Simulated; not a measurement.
U¹³⁺ (Z = 92, 79 electrons); electrons: [Xe] 4f14 5d10 6s1 (high spin). Computed with the in-house radial solver: non-relativistic Kohn-Sham, BLYP, spin-polarised, spherical densities, point nucleus.

Wanted: the number of electrons inside radius r (solid) and the radial density 4πr²ρ (dashed).

The count levels off at 79 electrons. Half of them lie within 0.297 bohr, 90 % within 0.873 bohr and 99 % within 1.46 bohr. The radial density has minima at 0.0210, 0.0838 and 0.222 bohr, where the count stands at 1.9, 11.4 and 30.9; these part the shells that the density resolves.

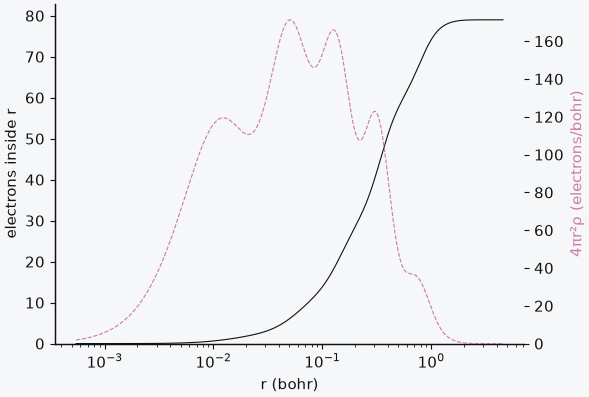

Time and hardware: the run behind this took 0.44 s of wall time on one thread (processor not recorded).
